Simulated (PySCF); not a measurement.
C7H18Cl2Si2: NMR shielding calculation

C7H18Cl2Si2, computed with GIAO B97-D/6-31G* NMR shielding, non-relativistic, gas phase (PySCF 2.14.0).

Some settings of this run were made unusual or wrong on purpose. The geometry comes from this level: GFN2-xTB. Figures and captions count atoms from 1; the log counts them from 0 in places.

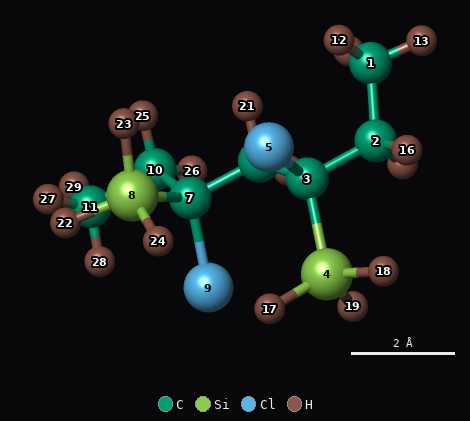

Fig. 1: The structure as given in the input (ball-and-stick view, seen at a tilt; atoms are numbered from 1 in the order of the input). Bond lengths as drawn: C–C 1.52 to 1.53 Å, C–Cl 1.80 Å, C–H 1.09 to 1.10 Å, C–Si 1.93 Å and H–Si 1.45 to 1.47 Å.

### The input
```
{"job": {"xc": "B97-D", "basis": "6-31G*", "scf": {"aux": "sto-3g", "max_cycle": 84}, "kind": "nmr", "pop": false}, "charge": 0, "multiplicity": 1}
C     -2.766673    -1.807608    -0.586211
C     -2.674241    -0.284078    -0.589625
C     -1.468920     0.309352     0.145805
Si    -1.615510     2.231554     0.093162
Cl    -1.646805    -0.123348     1.887793
C     -0.185881    -0.329105    -0.360972
C      1.160880     0.194800     0.129317
Si     1.395935     0.273840     2.040711
Cl     1.316059     1.889731    -0.456261
C      2.238293    -0.640749    -0.572430
C      3.674172    -0.158230    -0.413509
H     -2.682326    -2.191131     0.427915
H     -3.730107    -2.114252    -0.986900
H     -1.990389    -2.258603    -1.199466
H     -2.643971     0.074147    -1.622283
H     -3.581418     0.115613    -0.132673
H     -0.834842     2.867163     1.142306
H     -3.031556     2.469214     0.402458
H     -1.364170     2.698654    -1.266594
H     -0.210425    -0.244347    -1.454496
H     -0.204026    -1.394844    -0.112567
H      2.808016     0.578559     2.281911
H      1.098267    -1.046962     2.588336
H      0.642679     1.380755     2.609364
H      2.161334    -1.662365    -0.190013
H      2.008588    -0.672237    -1.643028
H      4.023736    -0.278058     0.606999
H      3.758962     0.888919    -0.691359
H      4.324431    -0.738430    -1.064843
```

The first line tells a small driver script what to run in PySCF; the rest is the geometry in Å.

Command:
```bash
OMP_NUM_THREADS=1 python <driver script> task.json out
```

### Log
```
final grid: 222496 points
cycle   1  E = -1788.7292872260  dE = -5.512e-01  |g| = 5.359e-01  |ddm| = 5.046e+00
cycle   2  E = -1788.7170907464  dE =  1.220e-02  |g| = 6.475e-01  |ddm| = 1.640e+00
cycle   3  E = -1788.8302353807  dE = -1.131e-01  |g| = 1.420e-01  |ddm| = 1.125e+00
cycle   4  E = -1788.8356533102  dE = -5.418e-03  |g| = 4.610e-02  |ddm| = 2.282e-01
cycle   5  E = -1788.8362506883  dE = -5.974e-04  |g| = 9.786e-03  |ddm| = 6.756e-02
cycle   6  E = -1788.8362753003  dE = -2.461e-05  |g| = 2.193e-03  |ddm| = 1.505e-02
cycle   7  E = -1788.8362764875  dE = -1.187e-06  |g| = 7.425e-04  |ddm| = 3.861e-03
cycle   8  E = -1788.8362766261  dE = -1.386e-07  |g| = 2.432e-04  |ddm| = 1.231e-03
cycle   9  E = -1788.8362766411  dE = -1.500e-08  |g| = 7.682e-05  |ddm| = 4.091e-04
cycle  10  E = -1788.8362766427  dE = -1.575e-09  |g| = 1.514e-05  |ddm| = 1.208e-04
cycle  11  E = -1788.8362766428  dE = -6.548e-11  |g| = 3.768e-06  |ddm| = 2.755e-05
converged SCF energy = -1788.8362766428

GIAO shielding tensors (ppm)
atom      isotropic    diamagn.    paramagn.     s11        s22        s33       span
  0 C      162.848     246.162     -83.314    157.380    160.724    170.440     13.060
  1 C      159.719     251.000     -91.280    152.356    155.448    171.354     18.998
  2 C      161.236     260.731     -99.495    137.433    157.394    188.881     51.448
  3 Si     469.816     880.659    -410.843    446.760    472.174    490.513     43.753
  4 Cl     855.062    1156.699    -301.637    704.228    798.929   1062.030    357.802
  5 C      150.778     255.633    -104.854    137.170    148.609    166.556     29.386
  6 C      160.377     263.202    -102.825    133.534    159.815    187.781     54.247
  7 Si     470.004     881.596    -411.592    446.865    476.074    487.074     40.209
  8 Cl     855.105    1157.455    -302.350    738.163    776.178   1050.973    312.811
  9 C      158.173     250.945     -92.772    149.194    153.454    171.870     22.677
 10 C      162.113     246.695     -84.583    156.076    158.619    171.643     15.567
 11 H       36.772      37.966      -1.194     32.564     36.788     40.963      8.399
 12 H       37.093      33.741       3.352     33.580     34.503     43.198      9.618
 13 H       37.257      38.958      -1.701     33.123     37.132     41.516      8.393
 14 H       37.168      40.172      -3.004     32.890     35.886     42.728      9.839
 15 H       36.892      39.584      -2.691     32.397     35.780     42.500     10.104
 16 H       33.561      37.418      -3.857     29.865     33.363     37.455      7.590
 17 H       33.839      35.736      -1.897     29.758     32.184     39.575      9.817
 18 H       33.511      36.980      -3.469     29.382     32.442     38.710      9.328
 19 H       36.668      45.925      -9.257     31.355     38.712     39.938      8.583
 20 H       36.454      46.471     -10.017     30.844     38.028     40.490      9.645
 21 H       33.718      36.437      -2.719     29.273     32.869     39.011      9.738
 22 H       33.720      37.661      -3.941     29.613     32.717     38.830      9.217
 23 H       33.471      37.692      -4.221     29.782     33.557     37.075      7.293
 24 H       37.179      41.822      -4.643     32.960     36.171     42.406      9.446
 25 H       36.782      41.453      -4.671     32.199     36.758     41.389      9.189
 26 H       37.113      36.212       0.901     33.028     36.465     41.847      8.819
 27 H       36.841      36.883      -0.043     32.251     36.992     41.279      9.028
 28 H       37.129      33.423       3.707     33.597     34.579     43.212      9.616
```

### What the run reported

```tsv
quantity	value
outcome	converged
total energy	−1788.836277 hartree
HOMO	−6.74 eV
LUMO	0.22 eV
dipole moment	1.48 D
isotropic shielding, C	150.8 to 162.8 ppm
isotropic shielding, Si	469.8 to 470.0 ppm
isotropic shielding, Cl	855.1 ppm
isotropic shielding, H	33.5 to 37.3 ppm
hardware	1 CPU thread, shared host
wall time	42 s
peak memory	0.65 GiB
```

Some settings of this run were drawn to be unusual or wrong. It converged; results that depend on the unusual settings are not reference values.

Hardware used: one thread of AMD EPYC 7B13. The machine was shared with other jobs.
